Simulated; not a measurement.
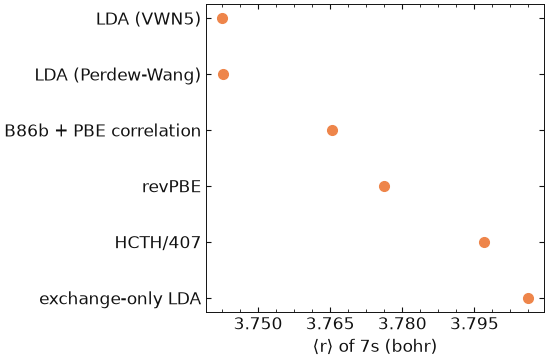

System: the protactinium ion Pa⁺, configuration [Rn] 5f2 7s2 (5f5/2: 2). All runs are Dirac and spherical, computed with the in-house radial solver. The plot shows the mean radius (bohr) of the 7s orbital by 6 methods.

Q: How much do the methods differ, and in which order?

A: The most compact is LDA (VWN5) (3.742) and the most diffuse exchange-only LDA (3.806), a spread of 1.7 %. In order (bohr): LDA (VWN5) (3.742), LDA (Perdew-Wang) (3.743), B86b + PBE correlation (3.765), revPBE (3.776), HCTH/407 (3.797), exchange-only LDA (3.806).

Timing: 6 timed runs behind this needed 0.25 to 0.28 s of wall time each (median 0.26 s), on one thread (processor not recorded).
